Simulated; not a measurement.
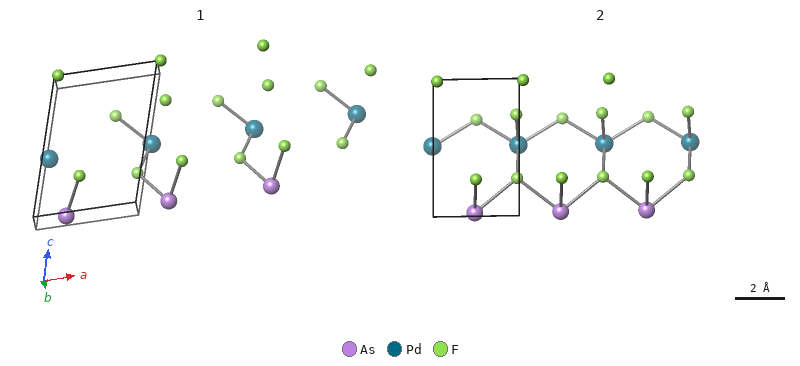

Two geometries of a crystal of AsPdF5 (built on the MgPPd5-123 type type), drawn at one scale. One is the start of a relaxation, the other its converged end. Style: ball-and-stick. Shown: the cell of the calculation, repeated 3 × 1 × 1 with one cell outlined, along the b axis.

Method: DFT, PBEsol, plane waves, PAW. (plane-wave cutoff 420 eV; k-point mesh 6 × 6 × 4; occupations fermi dirac; smearing width 0.05 eV; no spin polarisation; cell and atoms relaxed; force threshold 0.01 eV/Å; at most 120 steps)

Which geometry has the lower energy?

Answer. Structure 1 is the relaxed one. Case: shaken. Over 26 accepted moves (33 points after the start) the energy falls by 526 meV per atom. The largest force component goes from 1.7 to 0.00091 eV/Å. Pressure: 7.50 GPa at the start and 0.00 GPa at the end. The line search rejected the trial step at point 29 of the run, counted from 0. The SCF was repeated 6 times at an unchanged geometry on a basis and grid sized afresh for the cell, which shifted the energy by 50.3 meV per atom at most. The largest move relative to the cell is that of the As atom, 1.02 Å roughly along [−1 −1 0]. By element the largest moves are As 1.02 Å, F 0.78 Å, Pd 0.22 Å. The volume changes by +38.8 %, with a 3.568 → 4.304 Å (+20.6 %), b 3.611 → 4.308 Å (+19.3 %), c 5.696 → 6.013 Å (+5.6 %), α 91.4° → 106.5°, β 89.0° → 73.6°, γ 90.3° → 88.4°. Some distances before and after: As–F 2.276 → 3.627 Å, F–Pd 2.273 → 3.493 Å, F–Pd 2.136 → 3.330 Å, As–F 2.362 → 3.473 Å. New near contacts form, among them: As–F (2.49 → 2.05 Å), As–F (2.53 → 2.03 Å). Near contacts open, among them: F–Pd (2.14 → 3.33 Å), F–Pd (2.27 → 3.33 Å), F–Pd (2.27 → 3.49 Å), F–Pd (2.28 → 3.49 Å). Among the angles between lasting bonds that change: F–Pd–F 108.5° → 85.3°, F–Pd–F 72.3° → 95.3°, F–Pd–F 73.9° → 95.3°. The space group (tolerance 0.01 Å) goes from P1 (No. 1) to C2 (No. 5). Cost: 3.5 min on 4 threads of Arm Neoverse V2, with other jobs on the host, peak memory 0.32 GiB.
